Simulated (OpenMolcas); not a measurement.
# A workflow on C2H5F (SMILES CCF)

We compute the energy (UHF/aug-cc-pVDZ), then a single-point energy (CASSCF(6,6)/aug-cc-pVDZ), then a single-point energy (CASPT2(6,6)/aug-cc-pVDZ), then the energy, then a single-point energy (SC-NEVPT2(6,6)/aug-cc-pVDZ) of C2H5F. 

The results are computed with OpenMolcas 26.06.

**1. The molecule**

C2H5F has 8 atoms, charge 0, and is taken as a singlet. SMILES: `CCF`. The C1–H5 distance was set to 1.637 Å, away from the relaxed value. At this shape a bond of the SMILES string is far longer than usual.

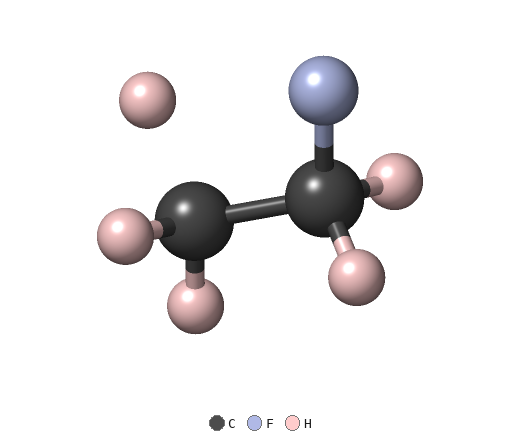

Viewed from a chosen angle; carbon dark grey, fluorine light blue, hydrogen pink.

**2. The energy at UHF/aug-cc-pVDZ (RICD fitting) (run 1)**

step1.input reads:

```
* C2H5F Hartree-Fock
>>> EXPORT MOLCAS_PRINT=2

&gateway
 baslib
 $CurrDir
 coord
 8
 angstrom
 C       -0.656833       0.351117       0.183265
 C        0.153267      -0.814883       0.678365
 F        1.438167      -0.402183       0.994365
 H       -1.669033       0.021617      -0.064735
 H        0.018600       0.998500      -1.160400
 H       -0.725433       1.127217       0.947665
 H        0.238867      -1.597283      -0.081935
 H       -0.281433      -1.251783       1.582665
 basis
 aug-cc-pVDZ
 group
 NoSym
 ricd

&seward

&scf
 uhf
 scramble
 0.25
 prorbitals
 1 1
```

The basis set aug-cc-pVDZ is read from a file made from the Basis Set Exchange's data (not shown).

Launch:

```sh
$ export MOLCAS_MEM=1860
$ pymolcas step1.input > step1.log
```

The log of the run, cut to the lines that bear on the results:

```text
--- Start Module: gateway ---
[...]
--- Stop Module: gateway /rc=_RC_ALL_IS_WELL_ ---
--- Start Module: seward ---
[...]
      Basis functions          114
--- Stop Module: seward /rc=_RC_ALL_IS_WELL_ ---
[...]
--- Start Module: scf ---
[...]
       Convergence after  21 Iterations
[...]
::    Total SCF energy                               -178.0206445410
[...]
      Total spin, S                                     0.0000000001
[...]
      Total electronic charge=   26.000000
      Total            charge=   -0.000000
[...]
      Dipole Moment (debye):
      Origin of the operator (angstrom)=    0.3923   -0.2896    0.6342
                   X= -2.2109E+00               Y= -8.1370E-01               Z=  9.0046E-02           Total=  2.3576E+00
      Quadrupole Moment (debye*angstrom):
[...]
--- Stop Module: scf /rc=_RC_ALL_IS_WELL_ ---
[...]
```

Wall time 6.6 s (1 thread of Arm Neoverse V2, shared host); peak memory 0.087 GiB.

**3. A single-point energy at CASSCF(6,6)/aug-cc-pVDZ (RICD fitting) (run 2)**

step2.input reads:

```
* C2H5F CASSCF

&GATEWAY
  BasLib = $CurrDir
  Coord
  8
  angstrom
  C       -0.656833       0.351117       0.183265
  C        0.153267      -0.814883       0.678365
  F        1.438167      -0.402183       0.994365
  H       -1.669033       0.021617      -0.064735
  H        0.018600       0.998500      -1.160400
  H       -0.725433       1.127217       0.947665
  H        0.238867      -1.597283      -0.081935
  H       -0.281433      -1.251783       1.582665
  Basis = aug-cc-pVDZ
  Group = NoSym
  RICD

&SEWARD

&RASSCF
  FileOrb = $CurrDir/step1.UnaOrb
  Spin = 1
  Nactel = 6 0 0
  Inactive = 10
  Ras2 = 6
  OrbListing = Nothing
```

The basis set aug-cc-pVDZ is read from a file made from the Basis Set Exchange's data (not shown).

Launch:

```sh
$ export MOLCAS_MEM=1860
$ pymolcas step2.input > step2.log
```

The log of the run, cut to the lines that bear on the results:

```text
--- Start Module: gateway ---
[...]
--- Stop Module: gateway /rc=_RC_ALL_IS_WELL_ ---
--- Start Module: seward ---
[...]
      Basis functions          114
--- Stop Module: seward /rc=_RC_ALL_IS_WELL_ ---
[...]
--- Start Module: rasscf ---
[...]
      Number of active orbitals                  6
[...]
      Spin quantum number                      0.0
[...]
      Active orbitals                            6
[...]
      Number of CSFs                           175
[...]
      Number of root(s) required                 1
[...]
 ###    WARNING: Large orbital rotation.                                     ###
 ###############################################################################
      Molecular orbital  16 of symmetry 1 MO space 2  weight is    0.093282
[...]
      Convergence after 19 iterations
[...]
      printout of CI-coefficients larger than  0.05 for root  1
      energy=    -178.097924
      conf/sym  111111     Coeff  Weight
             1  222000  -0.96824 0.93748
            11  220200   0.20207 0.04083
            31  202020   0.09617 0.00925
            46  022002   0.06788 0.00461
      Natural orbitals and occupation numbers for root  1
      sym 1:   1.982820   1.975652   1.914523   0.085699   0.024588   0.016718
      ************************************************************************************************************************
      *                                                    Final results                                                     *
[...]
::    RASSCF root number  1 Total energy:   -178.09792377
[...]
      Total electronic charge=   26.000000
      Total            charge=   -0.000000
[...]
      Dipole Moment (debye):
      Origin of the operator (angstrom)=    0.3923   -0.2896    0.6342
                   X= -2.0014E+00               Y= -6.9639E-01               Z=  1.1535E-02           Total=  2.1191E+00
      Quadrupole Moment (debye*angstrom):
[...]
--- Stop Module: rasscf /rc=_RC_ALL_IS_WELL_ ---
[...]
```

It took 7.8 s on 1 thread of Arm Neoverse V2, shared host; peak memory 0.093 GiB.

**4. The energy at CASPT2(6,6)/aug-cc-pVDZ (RICD fitting) (run 3)**

step3.inp reads:

```
* C2H5F CASPT2
>>> EXPORT MOLCAS_PRINT=2
&GATEWAY
BASLIB
$CurrDir
COORD
8
angstrom
C       -0.656833       0.351117       0.183265
C        0.153267      -0.814883       0.678365
F        1.438167      -0.402183       0.994365
H       -1.669033       0.021617      -0.064735
H        0.018600       0.998500      -1.160400
H       -0.725433       1.127217       0.947665
H        0.238867      -1.597283      -0.081935
H       -0.281433      -1.251783       1.582665
BASIS
aug-cc-pVDZ
GROUP
NoSym
RICD
&SEWARD
&RASSCF
FILEORB
$CurrDir/step2.RasOrb
SPIN
1
NACTEL
6 0 0
INACTIVE
10
RAS2
6
ORBLISTING
Nothing
&CASPT2
IPEA
0.25
IMAGINARY
0.1
FROZEN
3
```

The basis set aug-cc-pVDZ is read from a file made from the Basis Set Exchange's data (not shown).

Launch:

```sh
$ export MOLCAS_MEM=1860
$ pymolcas step3.inp > step3.log
```

The log of the run, cut to the lines that bear on the results:

```text
--- Start Module: gateway ---
[...]
--- Stop Module: gateway /rc=_RC_ALL_IS_WELL_ ---
[...]
      Basis functions          114
[...]
--- Start Module: rasscf ---
[...]
      Number of active orbitals                  6
[...]
      Spin quantum number                      0.0
[...]
      Active orbitals                            6
[...]
      Number of CSFs                           175
[...]
      Number of root(s) required                 1
[...]
      Convergence after  4 iterations
[...]
      printout of CI-coefficients larger than  0.05 for root  1
      energy=    -178.097924
      conf/sym  111111     Coeff  Weight
             1  222000  -0.96824 0.93748
            11  220200   0.20207 0.04083
            31  202020   0.09617 0.00925
            46  022002   0.06788 0.00461
      Natural orbitals and occupation numbers for root  1
      sym 1:   1.982820   1.975652   1.914522   0.085699   0.024588   0.016718
      ************************************************************************************************************************
      *                                                    Final results                                                     *
[...]
::    RASSCF root number  1 Total energy:   -178.09792377
[...]
      Total electronic charge=   26.000000
      Total            charge=   -0.000000
[...]
      Dipole Moment (debye):
      Origin of the operator (angstrom)=    0.3923   -0.2896    0.6342
                   X= -2.0014E+00               Y= -6.9639E-01               Z=  1.1538E-02           Total=  2.1191E+00
      Quadrupole Moment (debye*angstrom):
[...]
--- Stop Module: rasscf /rc=_RC_ALL_IS_WELL_ ---
[...]
--- Start Module: caspt2 ---
[...]
 ###    WARNING: User changed nr of frozen orbitals.                         ###
 ###############################################################################
[...]
      E2 (Variational):          -0.4428292769
      Total energy:            -178.5407530512
[...]
      Reference weight:           0.88844
[...]
::    CASPT2 Root  1     Total energy:   -178.54075305
[...]
--- Stop Module: caspt2 /rc=_RC_ALL_IS_WELL_ ---
[...]
```

It took 6.3 s on 1 thread of Arm Neoverse V2, shared host; peak memory 0.1 GiB.

**5. A single-point energy at CASPT2[IPEA 0](6,6)/aug-cc-pVDZ (RICD fitting) (run 4)**

step4.inp reads:

```
&GATEWAY
 BasLib = $CurrDir
 Coord
 8
 angstrom
 C       -0.656833       0.351117       0.183265
 C        0.153267      -0.814883       0.678365
 F        1.438167      -0.402183       0.994365
 H       -1.669033       0.021617      -0.064735
 H        0.018600       0.998500      -1.160400
 H       -0.725433       1.127217       0.947665
 H        0.238867      -1.597283      -0.081935
 H       -0.281433      -1.251783       1.582665
 Basis = aug-cc-pVDZ
 Group = NoSym
 RICD

&SEWARD

&RASSCF
 FileOrb = $CurrDir/step2.RasOrb
 Spin = 1
 Nactel = 6 0 0
 Inactive = 10
 Ras2 = 6
 OrbListing = Nothing

&CASPT2
 IPEA = 0
 Imaginary = 0.1
 Frozen = 3
```

The basis set aug-cc-pVDZ is read from a file made from the Basis Set Exchange's data (not shown).

Launch:

```sh
$ export MOLCAS_MEM=1860
$ pymolcas step4.inp > step4.log
```

The log of the run, cut to the lines that bear on the results:

```text
--- Start Module: gateway ---
[...]
--- Stop Module: gateway /rc=_RC_ALL_IS_WELL_ ---
[...]
      Basis functions          114
[...]
--- Start Module: rasscf ---
[...]
      Number of active orbitals                  6
[...]
      Spin quantum number                      0.0
[...]
      Active orbitals                            6
[...]
      Number of CSFs                           175
[...]
      Number of root(s) required                 1
[...]
      Convergence after  4 iterations
[...]
      printout of CI-coefficients larger than  0.05 for root  1
      energy=    -178.097924
      conf/sym  111111     Coeff  Weight
             1  222000  -0.96824 0.93748
            11  220200   0.20207 0.04083
            31  202020   0.09617 0.00925
            46  022002   0.06788 0.00461
      Natural orbitals and occupation numbers for root  1
      sym 1:   1.982820   1.975652   1.914522   0.085699   0.024588   0.016718
      ************************************************************************************************************************
      *                                                    Final results                                                     *
[...]
::    RASSCF root number  1 Total energy:   -178.09792377
[...]
      Total electronic charge=   26.000000
      Total            charge=   -0.000000
[...]
      Dipole Moment (debye):
      Origin of the operator (angstrom)=    0.3923   -0.2896    0.6342
                   X= -2.0014E+00               Y= -6.9639E-01               Z=  1.1538E-02           Total=  2.1191E+00
      Quadrupole Moment (debye*angstrom):
[...]
--- Stop Module: rasscf /rc=_RC_ALL_IS_WELL_ ---
[...]
--- Start Module: caspt2 ---
[...]
 ###    WARNING: User changed nr of frozen orbitals.                         ###
 ###############################################################################
[...]
      E2 (Variational):          -0.4439493001
      Total energy:            -178.5418730743
[...]
      Reference weight:           0.88766
[...]
::    CASPT2 Root  1     Total energy:   -178.54187307
[...]
--- Stop Module: caspt2 /rc=_RC_ALL_IS_WELL_ ---
[...]
```

Run time: 6.3 s. Hardware: 1 thread of Arm Neoverse V2, shared host; peak memory 0.1 GiB.

**6. A single-point energy at SC-NEVPT2(6,6)/aug-cc-pVDZ (RICD fitting) (run 5)**

step5.input reads:

```
* C2H5F NEVPT2
>>> EXPORT MOLCAS_PRINT=2

&GATEWAY
 BasLib=$CurrDir
 Coord
 8
 angstrom
 C       -0.656833       0.351117       0.183265
 C        0.153267      -0.814883       0.678365
 F        1.438167      -0.402183       0.994365
 H       -1.669033       0.021617      -0.064735
 H        0.018600       0.998500      -1.160400
 H       -0.725433       1.127217       0.947665
 H        0.238867      -1.597283      -0.081935
 H       -0.281433      -1.251783       1.582665
 Basis=aug-cc-pVDZ
 Group=NoSym
 RICD

&SEWARD

&RASSCF
 FileOrb=$CurrDir/step2.RasOrb
 Spin=1
 Nactel=6 0 0
 Inactive=10
 Ras2=6
 OrbListing=Nothing

&CASPT2
 SC-NEVPT2
 Frozen=3
```

The basis set aug-cc-pVDZ is read from a file made from the Basis Set Exchange's data (not shown).

Launch:

```sh
$ export MOLCAS_MEM=1860
$ pymolcas step5.input > step5.log
```

The log of the run, cut to the lines that bear on the results:

```text
--- Start Module: gateway ---
[...]
--- Stop Module: gateway /rc=_RC_ALL_IS_WELL_ ---
[...]
      Basis functions          114
[...]
--- Start Module: rasscf ---
[...]
      Number of active orbitals                  6
[...]
      Spin quantum number                      0.0
[...]
      Active orbitals                            6
[...]
      Number of CSFs                           175
[...]
      Number of root(s) required                 1
[...]
      Convergence after  4 iterations
[...]
      printout of CI-coefficients larger than  0.05 for root  1
      energy=    -178.097924
      conf/sym  111111     Coeff  Weight
             1  222000  -0.96824 0.93748
            11  220200   0.20207 0.04083
            31  202020   0.09617 0.00925
            46  022002   0.06788 0.00461
      Natural orbitals and occupation numbers for root  1
      sym 1:   1.982820   1.975652   1.914522   0.085699   0.024588   0.016718
      ************************************************************************************************************************
      *                                                    Final results                                                     *
[...]
::    RASSCF root number  1 Total energy:   -178.09792377
[...]
      Total electronic charge=   26.000000
      Total            charge=   -0.000000
[...]
      Dipole Moment (debye):
      Origin of the operator (angstrom)=    0.3923   -0.2896    0.6342
                   X= -2.0014E+00               Y= -6.9639E-01               Z=  1.1538E-02           Total=  2.1191E+00
      Quadrupole Moment (debye*angstrom):
[...]
--- Stop Module: rasscf /rc=_RC_ALL_IS_WELL_ ---
[...]
--- Start Module: caspt2 ---
[...]
 ###    WARNING: User changed nr of frozen orbitals.                         ###
 ###############################################################################
[...]
      E2 (Variational):          -0.4357978141
[...]
      E2 (Variational):          -0.4345091745
      Total energy:            -178.5324329488
[...]
      Reference weight:           0.89377
[...]
::    SC-NEVPT2 Root  1     Total energy:   -178.53243295
[...]
--- Stop Module: caspt2 /rc=_RC_ALL_IS_WELL_ ---
[...]
```

Run time: 4.8 s. Hardware: 1 thread of Arm Neoverse V2, shared host; peak memory 0.1 GiB.

**7. Summary of results**

| quantity | value |
| --- | --- |
| run 1, UHF/aug-cc-pVDZ: total energy | -178.02064 Eh |
| run 1, UHF/aug-cc-pVDZ: dipole moment | 2.36 D |
| run 1, UHF/aug-cc-pVDZ: HOMO energy | -11.66 eV |
| run 1, UHF/aug-cc-pVDZ: LUMO energy | 0.91 eV |
| run 1, UHF/aug-cc-pVDZ: HOMO–LUMO gap | 12.57 eV |
| run 2, CASSCF(6,6)/aug-cc-pVDZ: total energy | -178.09792 Eh |
| run 2, CASSCF(6,6)/aug-cc-pVDZ: dipole moment (CASSCF density) | 2.12 D |
| run 3, CASPT2(6,6)/aug-cc-pVDZ: total energy | -178.54075 Eh |
| run 3, CASPT2(6,6)/aug-cc-pVDZ: dipole moment (CASSCF density) | 2.12 D |
| run 4, CASPT2[IPEA 0](6,6)/aug-cc-pVDZ: total energy | -178.54187 Eh |
| run 4, CASPT2[IPEA 0](6,6)/aug-cc-pVDZ: dipole moment (CASSCF density) | 2.12 D |
| run 5, SC-NEVPT2(6,6)/aug-cc-pVDZ: total energy | -178.53243 Eh |
| run 5, SC-NEVPT2(6,6)/aug-cc-pVDZ: dipole moment (CASSCF density) | 2.12 D |

In words: Mulliken charges (run 2, CASSCF(6,6)/aug-cc-pVDZ) run from -0.56 on F3 to +0.79 on C2; in a basis this large or diffuse they mean little. Mulliken charges (run 4, CASPT2[IPEA 0](6,6)/aug-cc-pVDZ) of the CASSCF density run from -0.56 on F3 to +0.79 on C2; in a basis this large or diffuse they mean little.
